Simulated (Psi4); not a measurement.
Run report: SiNH4O, geometry relaxation (part 1 of 2)

The run: geometry relaxation of SiNH4O, multiplicity 2, SMILES N[SiH]O. Method and program: SVWN-RPA/pcseg-1, UKS (Psi4 1.11).

The atoms were displaced at random from an optimised geometry.

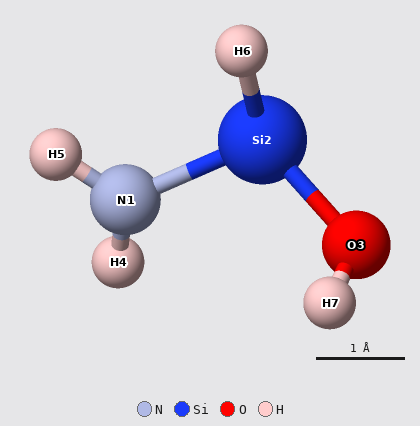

Figure 1. The starting structure (ball-and-stick view, seen at a tilt; atoms are numbered from 1 in the order of the input).

## Summary

```csv
quantity,value
outcome,converged
total energy,−420.344359 hartree
basis functions,66
⟨S²⟩,0.751
dipole moment,2.80 D
hardware,"1 thread of AMD EPYC (Zen 3), 64 GiB of memory available, shared host"
wall time,5.4 min
peak memory,1.1 GiB
```

## Input (h4nosi_ase.py)
```python
import numpy as np
from ase.calculators.psi4 import Psi4
from ase.io import read
from ase.optimize import BFGSLineSearch

atoms = read('h4nosi.xyz')
calc = Psi4(atoms=atoms, method='svwn', basis='pcseg-1', memory='1600MB', num_threads=1, charge=0, multiplicity=2, label='psi4-calc', reference='uks')
atoms.calc = calc

opt = BFGSLineSearch(atoms)
done = opt.run(fmax=0.02, steps=40)
print('converged:', done)
for s, p in zip(atoms.symbols, atoms.positions):
    print(f'{s:2s} {p[0]:12.6f} {p[1]:12.6f} {p[2]:12.6f}')
```

## File h4nosi.xyz
```
7
H4NOSi
N     -0.736637     0.576612    -0.547729
Si     0.284874     0.165967     0.787343
O      1.614464    -0.694727     0.246338
H     -0.342169     1.158014    -1.287134
H     -1.672129     0.708873    -0.435069
H     -0.614577    -0.702035     1.690676
H      1.489328    -1.320383    -0.422804
```

Launched with:
```bash
python h4nosi_ase.py
```

## What the program printed
```
gradient() will perform analytic gradient computation.

   => Loading Basis Set <=

    Name: PCSEG-1
    Role: ORBITAL
    Keyword: BASIS

         ---------------------------------------------------------
                                   SCF
                              UKS Reference
                        1 Threads,   1525 MiB Core
         ---------------------------------------------------------

  ==> Geometry <==

    Molecular point group: c1
    Full point group: C1

    Geometry (in Angstrom), charge = 0, multiplicity = 2:

       Center              X                  Y                   Z               Mass
    ------------   -----------------  -----------------  -----------------  -----------------
         N           -1.062646251486     0.524804820363    -0.866479293093    14.003074004430
         SI          -0.077692693379     0.154756167291     0.508520403690    27.976926534650
         O            1.239898130435    -0.722150514834    -0.019297098372    15.994914619570
         H           -0.726235677087     1.156349516069    -1.599407615904     1.007825032230
         H           -2.073987076320     0.623634921687    -0.734003032392     1.007825032230
         H           -1.020766091563    -0.650736852868     1.385117797389     1.007825032230
         H            1.064411294901    -1.256002556404    -0.822658269544     1.007825032230

  Running in c1 symmetry.

  Rotational constants: A =      0.77375  B =      0.24643  C =      0.19764 [cm^-1]
  Rotational constants: A =  23196.50932  B =   7387.76196  C =   5925.07543 [MHz]
  Nuclear repulsion =  110.148078190901828

  Charge       = 0
  Multiplicity = 2
  Electrons    = 33
  Nalpha       = 17
  Nbeta        = 16

  ==> Algorithm <==

  SCF Algorithm Type is DF.
  DIIS enabled.
  MOM disabled.
  Fractional occupation disabled.
  Guess Type is SAD.
  Energy threshold   = 1.00e-08
  Density threshold  = 1.00e-08
  Integral threshold = 1.00e-12

  ==> Primary Basis <==

  Basis Set: PCSEG-1
    Blend: PCSEG-1
    Number of shells: 32
    Number of basis functions: 66
    Number of Cartesian functions: 69
    Spherical Harmonics?: true
    Max angular momentum: 2

  ==> DFT Potential <==

   => LibXC <=

    Version 7.1.2

   => Composite Functional: SVWN <=

    Slater exchange
    Vosko, Wilk & Nusair (VWN5_RPA)

    Deriv               =              1
    GGA                 =          FALSE
    Meta                =          FALSE

    Exchange Hybrid     =          FALSE
    MP2 Hybrid          =          FALSE

   => Exchange Functionals <=

    1.0000         XC_LDA_X

   => Correlation Functionals <=

    1.0000   XC_LDA_C_VWN_RPA

   => LibXC Density Thresholds  <==

    XC_LDA_C_VWN_RPA:  1.00E-15
    XC_LDA_X:  1.00E-15

   => Molecular Quadrature <=

    Radial Scheme          =       TREUTLER
    Pruning Scheme         =           NONE
    Nuclear Scheme         =       TREUTLER

    Blocking Scheme        =         OCTREE
    BS radius alpha        =              1
    Pruning alpha          =              1
    Radial Points          =             75
    Spherical Points       =            302
    Total Points           =         152784
    Total Blocks           =           1209
    Max Points             =            256
    Max Functions          =             66
    Weights Tolerance      =       1.00E-15

   => Loading Basis Set <=

    Name: (PCSEG-1 AUX)
    Role: JKFIT
    Keyword: DF_BASIS_SCF

  ==> Integral Setup <==

  DFHelper Memory: AOs need 0.013 GiB; user supplied 1.057 GiB.
  SCF_SUBTYPE=INCORE selected. In-core MEM_DF algorithm will be used.
  Using in-core AOs.

  ==> MemDFJK: Density-Fitted J/K Matrices <==

    J tasked:                   Yes
    K tasked:                    No
    wK tasked:                   No
    Memory [MiB]:              1082
    Algorithm:                 Core
    Schwarz Cutoff:           1E-12
    Mask sparsity (%):       0.4132
    Fitting Condition:        1E-10

   => Auxiliary Basis Set <=

  Basis Set: (PCSEG-1 AUX)
    Blend: DEF2-UNIVERSAL-JKFIT
    Number of shells: 112
    Number of basis functions: 354
    Number of Cartesian functions: 421
    Spherical Harmonics?: true
    Max angular momentum: 4

  Cached 100.0% of DFT collocation blocks in 0.061 [GiB].

  Minimum eigenvalue in the overlap matrix is 1.7903459928E-02.
  Reciprocal condition number of the overlap matrix is 3.8107125488E-03.
    Using symmetric orthogonalization.

  ==> Pre-Iterations <==

  SCF Guess: Superposition of Atomic Densities via on-the-fly atomic UHF (no occupation information).

   -------------------------
    Irrep   Nso     Nmo
   -------------------------
     A         66      66
   -------------------------
    Total      66      66
   -------------------------

  ==> Iterations <==

                           Total Energy        Delta E     RMS |[F,P]|

   @DF-UKS iter SAD:  -419.89852585534049   -4.19899e+02   0.00000e+00
   @DF-UKS iter   1:  -419.79379684661723    1.04729e-01   1.74081e-02 DIIS/ADIIS
   @DF-UKS iter   2:  -417.64475376700295    2.14904e+00   3.31041e-02 DIIS/ADIIS
   @DF-UKS iter   3:  -420.31915737605374   -2.67440e+00   2.87110e-03 DIIS/ADIIS
   @DF-UKS iter   4:  -420.33575811348743   -1.66007e-02   1.72868e-03 DIIS/ADIIS
   @DF-UKS iter   5:  -420.34294157149083   -7.18346e-03   8.85802e-04 DIIS/ADIIS
   @DF-UKS iter   6:  -420.34426128606901   -1.31971e-03   2.06828e-04 DIIS/ADIIS
   @DF-UKS iter   7:  -420.34435447720057   -9.31911e-05   3.79844e-05 DIIS
   @DF-UKS iter   8:  -420.34435834362023   -3.86642e-06   8.12516e-06 DIIS
   @DF-UKS iter   9:  -420.34435852306444   -1.79444e-07   1.59304e-06 DIIS
   @DF-UKS iter  10:  -420.34435852965652   -6.59207e-09   3.39230e-07 DIIS
   @DF-UKS iter  11:  -420.34435852996717   -3.10649e-10   5.41887e-08 DIIS
   @DF-UKS iter  12:  -420.34435852997740   -1.02318e-11   1.68578e-08 DIIS
   @DF-UKS iter  13:  -420.34435852997808   -6.82121e-13   2.47220e-09 DIIS
  Energy and wave function converged.

  ==> Post-Iterations <==

   Electrons on quadrature grid:
      Nalpha   =   16.9999868874 ; deviation = -1.311e-05
      Nbeta    =   15.9999924489 ; deviation = -7.551e-06
      Ntotal   =   32.9999793363 ; deviation = -2.066e-05

   @Spin Contamination Metric:   7.563098797E-04
   @S^2 Expected:                7.500000000E-01
   @S^2 Observed:                7.507563099E-01
   @S   Expected:                5.000000000E-01
   @S   Observed:                5.000000000E-01

    Orbital Energies [Eh]
    ---------------------

    Alpha Occupied:

       1A    -65.136920     2A    -18.607348     3A    -13.866217
       4A     -5.056762     5A     -3.500568     6A     -3.500188
       7A     -3.498472     8A     -0.923659     9A     -0.795740
      10A     -0.518942    11A     -0.473863    12A     -0.452279
      13A     -0.358474    14A     -0.335082    15A     -0.300441
      16A     -0.274690    17A     -0.172408

    Alpha Virtual:

      18A     -0.018409    19A     -0.016962    20A      0.041613
      21A      0.048051    22A      0.055300    23A      0.072896
      24A      0.140046    25A      0.169990    26A      0.227967
      27A      0.236184    28A      0.354925    29A      0.419894
      30A      0.462562    31A      0.513794    32A      0.541814
      33A      0.596536    34A      0.603614    35A      0.641340
      36A      0.678807    37A      0.774180    38A      0.834325
      39A      0.841992    40A      0.881969    41A      0.915108
      42A      0.972576    43A      1.075045    44A      1.391219
      45A      1.436248    46A      1.579715    47A      1.624720
      48A      1.751094    49A      1.824089    50A      1.841501
      51A      1.902735    52A      2.008783    53A      2.064948
      54A      2.149467    55A      2.227128    56A      2.260423
      57A      2.316665    58A      2.421981    59A      2.458749
      60A      2.558090    61A      2.599014    62A      2.691653
      63A      2.755027    64A      3.073271    65A      3.189971
      66A      3.365831

    Beta Occupied:

       1A    -65.134053     2A    -18.605598     3A    -13.863362
       4A     -5.053316     5A     -3.497509     6A     -3.495592
       7A     -3.493852     8A     -0.920501     9A     -0.790637
      10A     -0.510639    11A     -0.470692    12A     -0.447744
      13A     -0.349602    14A     -0.330494    15A     -0.292884
      16A     -0.265531

    Beta Virtual:

      17A     -0.129791    18A     -0.012126    19A     -0.007200
      20A      0.049645    21A      0.053963    22A      0.065677
      23A      0.080798    24A      0.151749    25A      0.184434
      26A      0.240266    27A      0.244861    28A      0.367467
      29A      0.436966    30A      0.469987    31A      0.524156
      32A      0.548393    33A      0.609290    34A      0.618307
      35A      0.660756    36A      0.688843    37A      0.780407
      38A      0.839452    39A      0.850892    40A      0.893058
      41A      0.920325    42A      0.982951    43A      1.079858
      44A      1.394984    45A      1.440305    46A      1.583121
      47A      1.628852    48A      1.755288    49A      1.838233
      50A      1.854707    51A      1.903730    52A      2.012633
      53A      2.071374    54A      2.152363    55A      2.230977
      56A      2.264226    57A      2.329426    58A      2.429300
      59A      2.463839    60A      2.562057    61A      2.602203
      62A      2.694453    63A      2.759331    64A      3.075731
      65A      3.192615    66A      3.369299

    Final Occupation by Irrep:
              A
    DOCC [    16 ]
    SOCC [     1 ]
    NA   [    17 ]
    NB   [    16 ]

  @DF-UKS Final Energy:  -420.34435852997808

   => Energetics <=

    Nuclear Repulsion Energy =            110.1480781909018276
    One-Electron Energy =                -800.7388655209497301
    Two-Electron Energy =                 306.6234577926755946
    DFT Exchange-Correlation Energy =     -36.3770289926058084
    Empirical Dispersion Energy =           0.0000000000000000
    VV10 Nonlocal Energy =                  0.0000000000000000
    Total Energy =                       -420.3443585299780807

  UHF NO Occupations:
  HONO-2 :   15  A 1.9999271
  HONO-1 :   16  A 1.9997712
  HONO-0 :   17  A 1.0000000
  LUNO+0 :   18  A 0.0002288
  LUNO+1 :   19  A 0.0000729
  LUNO+2 :   20  A 0.0000385
  LUNO+3 :   21  A 0.0000182

Computation Completed

Properties will be evaluated at   0.000000,   0.000000,   0.000000 [a0]

Properties computed using the SCF density matrix

 Multipole Moments:

 ------------------------------------------------------------------------------------
     Multipole            Electronic (a.u.)      Nuclear  (a.u.)        Total (a.u.)
 ------------------------------------------------------------------------------------

 L = 1.  Multiply by 2.5417464519 to convert [e a0] to [Debye]
 Dipole X            :          1.8349096           -2.5768570           -0.7419474
 Dipole Y            :          0.3442849           -0.1204493            0.2238356
 Dipole Z            :          0.8622006           -1.6467023           -0.7845016
 Magnitude           :                                                    1.1027380

 ------------------------------------------------------------------------------------

	total time  =          7 seconds =       0.12 minutes

         ------------------------------------------------------------
                                   SCF GRAD
         ------------------------------------------------------------

  ==> Geometry <==

    Molecular point group: c1
    Full point group: C1

    Geometry (in Angstrom), charge = 0, multiplicity = 2:

       Center              X                  Y                   Z               Mass
    ------------   -----------------  -----------------  -----------------  -----------------
         N           -1.062646251486     0.524804820363    -0.866479293093    14.003074004430
         SI          -0.077692693379     0.154756167291     0.508520403690    27.976926534650
         O            1.239898130435    -0.722150514834    -0.019297098372    15.994914619570
         H           -0.726235677087     1.156349516069    -1.599407615904     1.007825032230
         H           -2.073987076320     0.623634921687    -0.734003032392     1.007825032230
         H           -1.020766091563    -0.650736852868     1.385117797389     1.007825032230
         H            1.064411294901    -1.256002556404    -0.822658269544     1.007825032230

  Nuclear repulsion =  110.148078190901842

  ==> Basis Set <==

  Basis Set: PCSEG-1
    Blend: PCSEG-1
    Number of shells: 32
    Number of basis functions: 66
    Number of Cartesian functions: 69
    Spherical Harmonics?: true
    Max angular momentum: 2

  ==> DFJKGrad: Density-Fitted SCF Gradients <==

    Gradient:                    1
    J tasked:                  Yes
    K tasked:                   No
    wK tasked:                  No
    Integrals threads:           1
    Memory [MiB]:             1144
    Schwarz Cutoff:          1E-12
    Fitting Condition:       1E-10

   => Auxiliary Basis Set <=

  Basis Set: (PCSEG-1 AUX)
    Blend: DEF2-UNIVERSAL-JKFIT
    Number of shells: 112
    Number of basis functions: 354
    Number of Cartesian functions: 421
    Spherical Harmonics?: true
    Max angular momentum: 4

  ==> DFT Potential <==

   => LibXC <=

    Version 7.1.2

   => Composite Functional: SVWN <=

    Slater exchange
    Vosko, Wilk & Nusair (VWN5_RPA)

    Deriv               =              1
    GGA                 =          FALSE
    Meta                =          FALSE

    Exchange Hybrid     =          FALSE
    MP2 Hybrid          =          FALSE

   => Exchange Functionals <=

    1.0000         XC_LDA_X

   => Correlation Functionals <=

    1.0000   XC_LDA_C_VWN_RPA

   => LibXC Density Thresholds  <==

    XC_LDA_C_VWN_RPA:  1.00E-15
    XC_LDA_X:  1.00E-15

   => Molecular Quadrature <=

    Radial Scheme          =       TREUTLER
    Pruning Scheme         =           NONE
    Nuclear Scheme         =       TREUTLER

    Blocking Scheme        =         OCTREE
    BS radius alpha        =              1
    Pruning alpha          =              1
    Radial Points          =             75
    Spherical Points       =            302
    Total Points           =         152784
    Total Blocks           =           1209
    Max Points             =            256
    Max Functions          =             66
    Weights Tolerance      =       1.00E-15

  -Total Gradient:
     Atom            X                  Y                   Z
    ------   -----------------  -----------------  -----------------
       1       -0.000153754641     0.000054576656     0.000274269848
       2        0.000095192608     0.000037124123     0.000060158916
       3       -0.000098452928    -0.000055352937     0.000011360335
       4        0.000048198446    -0.000079771797    -0.000007537439
       5        0.000024000803    -0.000012557015    -0.000024415177
       6       -0.000170115281     0.000083230696    -0.000133914602
       7        0.000124989209    -0.000086559251    -0.000052818006

	total time  =          2 seconds =       0.03 minutes
```

## Standard output
```
Step[ FC]     Time          Energy          fmax
BFGSLineSearch:    0[  0] 18:25:51   -11437.921764       4.0772
BFGSLineSearch:    1[  2] 18:26:15   -11438.129236       0.7868
BFGSLineSearch:    2[  4] 18:26:42   -11438.142375       0.4605
BFGSLineSearch:    3[  6] 18:27:05   -11438.144651       0.2881
BFGSLineSearch:    4[  7] 18:27:18   -11438.146811       0.2073
BFGSLineSearch:    5[  9] 18:27:43   -11438.147770       0.1248
BFGSLineSearch:    6[ 11] 18:28:09   -11438.148324       0.1689
BFGSLineSearch:    7[ 12] 18:28:24   -11438.148988       0.1148
BFGSLineSearch:    8[ 13] 18:28:39   -11438.149796       0.0782
BFGSLineSearch:    9[ 14] 18:28:53   -11438.150108       0.0286
BFGSLineSearch:   10[ 16] 18:29:23   -11438.150597       0.0852
BFGSLineSearch:   11[ 18] 18:29:54   -11438.151443       0.1015
BFGSLineSearch:   12[ 19] 18:30:12   -11438.151783       0.0263
BFGSLineSearch:   13[ 21] 18:30:48   -11438.152447       0.0444
BFGSLineSearch:   14[ 22] 18:31:02   -11438.152603       0.0164
converged: True
N     -0.674452     0.538112    -0.559334
Si     0.310502     0.168063     0.815666
O      1.628092    -0.708844     0.287848
H     -0.338041     1.169656    -1.292262
H     -1.685793     0.636942    -0.426858
H     -0.632572    -0.637430     1.692263
H      1.452606    -1.242696    -0.515513
```
